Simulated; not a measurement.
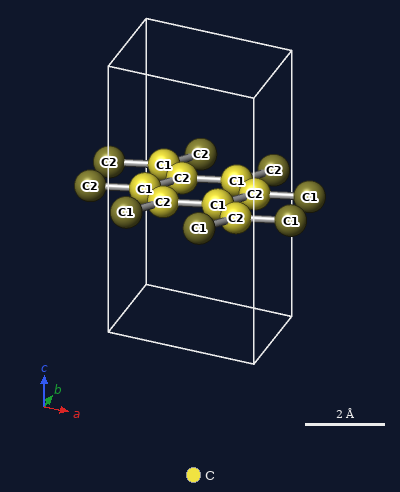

Fig. 1: The input geometry (ball-and-stick view of the 2 × 2 repeat of the cell, with the vacuum cut short, seen slightly off an axis; neighbours outside the cell are drawn fainter; atoms are numbered from 1 in the order of the input). An atom can appear more than once, as a periodic image. Near neighbours in the periodic cell (some may lie outside the picture): C has 3 C at 1.42 Å.

**Geometry relaxation of C**

C (slab, 2 atoms in the cell), computed with DFT, PBE, all-electron LAPW, scalar-relativistic, no spin polarisation.

It belongs to a series of runs on one base structure; here: cell and atoms relaxed in the plane, LAPW. Figures and captions count atoms from 1; the log counts them from 0 in places.

Input file:
```yaml
crystal:
  lattice:
    - [2.4665159138, 0.0, 0.0]
    - [-1.2332579569, 2.1360654402, 0.0]
    - [0.0, 0.0, 24.833599996]
  atoms:
    - { symbol: C, position: [0.3333333333, 0.6666666667, 0.4429482746] }
    - { symbol: C, position: [0.6666666667, 0.3333333333, 0.4429482529] }
  periodic: [true, true, false]
kpoints:
  mp_grid: { grid: [18, 18, 1] }
scf:
  occupations: { method: fermi_dirac, width: 0.05 }
hamiltonian:
  xc: pbe
  pseudopotentials: { kind: all_electron, lapw: { basis_error: 0.001 } }
output:
  forces: true
  stress: true
relax:
  f_tol: 0.01
  max_steps: 12
  cell: {}
```

Command:
```bash
dft run input.yaml --threads 1 --pin off --max-ram 3584MiB --backend cpu --events-out ev --progress --plain --runs-dir out
```

What the program printed:
```
The last accepted step is kept in [file] (removed where the run ends without a failure and the disk answers)
LAPW: plane waves up to 12.078 Å⁻¹, error target 1.0e-3 eV per atom; small_component_spin mean_spin; C in spheres of 0.691 Å, 6 of its electrons in bands, Dirac shells [] (how accurate: hamiltonian.pseudopotentials.lapw.basis_error, Limitations)
Engine: dft, x86_64-unknown-linux-gnu
Pseudopotentials: kind: all_electron
Pseudopotential: C, LAPW, valence charge 6, lapw/all_electron/scalar/gaussian/C, Koelling and Harmon's equation, gaussian nucleus
Functional definition: PBE
  parameter kappa = 0.804
  parameter beta = 0.06672455060314922
  exchange = pbe_x(kappa = kappa, mu = beta*pi^2/3)
  correlation = pbe_c(beta = beta)
Crystal: 2 atoms, lattice volume = 130.839 Å³
Basis set: ecut = 555.7947708219555 eV, 3911 PW (Γ), exchange–correlation at level 2
Bands: 10, of which v1, the nominal top of the filled ones, is band 6 counted from 1 (5 counted from 0)
Symmetry: 24 space group operations
Space group: P6/mmm (ITA 191), of the structure as read, at distance tolerance 5.1e-5 Å
k-points: 37 of 324
Non-local potential: C, projectors of the file, none
Initial density: superposition of atomic densities (neutral atoms: chi_scale 0, normalization atom)
Initial wavefunctions: plane waves of lowest kinetic energy (no species holds an atomic orbital)
Functional: x = pbe(κ = 0.804, μ = 0.2195149727645171), c = pbe(β = 0.06672455060314922)
iter 1 solved again at ethr=2.15e-2 eV; its pass at ethr=1.00e-1 eV (dr2=2.58e0 eV) is discarded
SCF iter   1: F=—  HF=-2074.963499 eV  |F-HF|=—  |Δ(HF+E_count)|=         —  Δρ=4.64e-2  dr2=2.60e0  ethr=2.15e-2  ⟨swp⟩=3.1  Hψ=2640  notcnv=0
preconditioner: auto → LDOS  [metal: Δε(μ)=0.000 eV  Ē_g=18.644 eV  σ=0.050 eV  W_gap=0.00  n_scr=14 (ndim 8)  ℏωp=9.2 eV  f_vac=0.818  D(μ)=0.12/eV (n_scr^D=2)  β→1.0]
iter 2 solved again at ethr=1.52e-3 eV; its pass at ethr=2.15e-2 eV (dr2=1.83e-1 eV) is discarded
SCF iter   2: F=—  HF=-2073.823150 eV  |F-HF|=—  |Δ(HF+E_count)|=    1.14e0  Δρ=1.15e-2  dr2=1.82e-1  ethr=1.52e-3  ⟨swp⟩=3.0  Hψ=2190  notcnv=0  defer=12
SCF iter   3: F=—  HF=-2073.736412 eV  |F-HF|=—  |Δ(HF+E_count)|=         —  Δρ=6.52e-4  dr2=4.17e-4  ethr=1.52e-3  ⟨swp⟩=3.7  Hψ=1261  notcnv=0  defer=5
the basis was enlarged: its passes take 80.4 KiB over the memory plan, 1 of 1 planned eigensolver slots
SCF iter   4: F=—  HF=-2073.736416 eV  |F-HF|=—  |Δ(HF+E_count)|=   3.84e-6  Δρ=7.64e-5  dr2=2.69e-6  ethr=3.48e-6  ⟨swp⟩=3.6  Hψ=1187  notcnv=0  defer=2
SCF iter   5: F=-2073.736418 eV  HF=-2073.736418 eV  |F-HF|=2.97e-8  |Δ(HF+E_count)|=   2.84e-6  Δρ=8.15e-6  dr2=8.59e-8  ethr=2.24e-8  ⟨swp⟩=3.3  Hψ=1065  notcnv=0
SCF 1 converged in 5 iterations: F = -2073.736418 eV  dr2 = 8.59e-8
relax step   1: F+E_penalty+E_count = -2073.73641844 eV  Δ(F+E_penalty+E_count) = +0.000e0 eV  max|allowed force component| = 7.401e-16 eV/Å  Δτ_max = 0.0000 Å  P = -0.033 N/m  Ω = 130.839 Å³  fix = [c, alpha, beta]  reactions: c -0.000 N/m  (5 SCF iters, accepted)
Initial density: handed on by an earlier stage of this run
Initial wavefunctions: those handed on with the density
iter 1 solved again at ethr=6.98e-10 eV; its pass at ethr=1.00e-1 eV (dr2=8.38e-8 eV) is discarded
SCF iter   1: F=—  HF=-2073.736418 eV  |F-HF|=—  |Δ(HF+E_count)|=         —  Δρ=8.03e-6  dr2=8.30e-8  ethr=6.98e-10  ⟨swp⟩=13.5  Hψ=2726  notcnv=0
preconditioner: auto → LDOS  [insulator: Δε(μ)=0.902 eV  Ē_g=16.203 eV  σ=0.050 eV  W_gap=0.50  n_scr=14 (ndim 8)  ℏωp=9.2 eV  f_vac=0.838  D(μ)=0.12/eV (n_scr^D=2)  ε∞_Penn≈1.3  β→1.0]
iter 2 solved again at ethr=6.20e-11 eV; its pass at ethr=6.92e-10 eV (dr2=7.44e-9 eV) is discarded
SCF iter   2: F=-2073.736418 eV  HF=-2073.736418 eV  |F-HF|=2.01e-8  |Δ(HF+E_count)|=   8.88e-9  Δρ=1.76e-6  dr2=7.45e-9  ethr=6.20e-11  ⟨swp⟩=2.0  Hψ=1705  notcnv=0
SCF 2 converged in 2 iterations: F = -2073.736418 eV  dr2 = 7.45e-9
relax step   2: F+E_penalty+E_count = -2073.73641847 eV  Δ(F+E_penalty+E_count) = -2.903e-8 eV  max|allowed force component| = 7.401e-16 eV/Å  Δτ_max = 0.0000 Å  P = -0.038 N/m  Ω = 130.839 Å³  fix = [c, alpha, beta]  reactions: c -0.000 N/m  stress off target by 3.77e-2 N/m on what of the cell is left free  SCF on the basis re-selected at this cell (its energy is not comparable with the rows above)  (2 SCF iters)
basis re-selected at this cell: Δ(F+E_penalty+E_count) = -2.903e-8 eV, ΔP = -0.005 N/m vs the last step (what re-selecting the basis moved, after the strain that the cell walked since its last selection, with what the two solves' SCF thresholds leave and, on support functions, any second-order correction that the steps lacked; it is no measure of the basis error at this ecutwfc). This SCF's stress stands 3.77e-2 N/m from its target on what of the cell is left free (relax.cell.stress_2d_tol is 5.00e-2 N/m) and its largest allowed force component is 7.40e-16 eV/Å (relax.f_tol is 1.00e-2 eV/Å): within both
SCF converged after 2 iterations
Free energy (F): -2073.736418 eV
Harris-Foulkes:  -2073.736418 eV  (|F-HF|=2.01e-8)
Internal energy: -2073.735563 eV  (E = F + TS)
E sigma→0 (E₀):  -2073.735991 eV
Entropy (-TS):   -0.000856 eV (-0.428 meV/atom)
Fermi energy:    -4.246990 eV
--- Per-component energies (eV) ---
  E_band       = -1187.989181
  E_kinetic    = 2066.449757
  E_xc         = -294.168970
  E_electrostatic = -3846.016350  (all electrons and nuclei)
  E_smearing   = -0.000856  (= −TS)
  E_closure    = -0.000000  (closes the sum)
  E_atoms      = -2055.265647  (free atoms, spherical and without spin; not in F)
  Σ components = -2073.736418   (vs F -2073.736418, Δ=0.00e0)
  Basis errors (estimates in eV, not in F): energy 6.6e-4 per atom: plane waves 6.2e-4 (4.1e-4 summed), levels above the bands 4.8e-45, relativity 1.7e-8, radial functions 3.5e-5, core shells 0.0e0; eigenvalues (radial functions only) 1.1e-6; not estimated: angular momenta, meshes, grids; target (lapw.basis_error) 1.0e-3; muffin-tin radii C 0.691 Å
--- Forces (eV/Å), atoms counted from 1 ---
  atom   1  C     -0.00000000    -0.00000000    -0.00000000
  atom   2  C      0.00000000     0.00000000     0.00000000
  max |Σ_I F_I| component: 2.96e-16 eV/Å
--- 2D stress c σ (N/m, compression-positive) ---
       -0.037695      -0.000000       0.000000
        0.000000      -0.037695       0.000000
        0.000000       0.000000       0.000000
  P = ½ c Tr σ = -0.0377 N/m
--- Relaxed structure (1 steps of the walk, 1 accepted, 1 SCFs on fresh bases) ---
  F+E_penalty+E_count = -2073.73641847 eV   max|allowed force component| = 7.401e-16 eV/Å   (the final SCF, on the basis selected at the relaxed cell)
  cell:  # Å, volume = 130.8393 Å³
    - [2.466515913806126, 0.0, 0.0]
    - [-1.233257956903063, 2.1360654401946944, 0.0]
    - [0.0, 0.0, 24.833599996]
  atoms:
    - { symbol: C, position: [0.3333333333333333, 0.6666666666666666, 0.44294826374999996] }
    - { symbol: C, position: [0.6666666666666666, 0.3333333333333333, 0.44294826374999996] }
```

Trajectory as extended XYZ (Å, eV, eV/Å), 2 frames, from step=1 to step=2:
```
2
Lattice="2.4665 0.0000 0.0000 -1.2333 2.1361 0.0000 0.0000 0.0000 24.8336" Properties=species:S:1:pos:R:3:forces:R:3 step=1 energy=-2073.73642
C     0.0000    1.4240   11.0000    0.0000   0.0000   0.0000
C     1.2333    0.7120   11.0000    0.0000   0.0000   0.0000
2
Lattice="2.4665 0.0000 0.0000 -1.2333 2.1361 0.0000 0.0000 0.0000 24.8336" Properties=species:S:1:pos:R:3:forces:R:3 step=2 energy=-2073.73642
C     0.0000    1.4240   11.0000    0.0000   0.0000   0.0000
C     1.2333    0.7120   11.0000    0.0000   0.0000   0.0000
```

Summary:

- outcome: converged
- electrons in bands (core shells apart): 12
- free energy: −2073.7364 eV
- Fermi energy: −4.247 eV
- final volume: 130.84 Å³
- largest force (length of the vector) at the end: under 0.001 eV/Å
- hardware: 1 thread of Intel Xeon (Granite Rapids), 32 GiB of memory available, shared host
- wall time: 18 s
- peak memory: 0.86 GiB
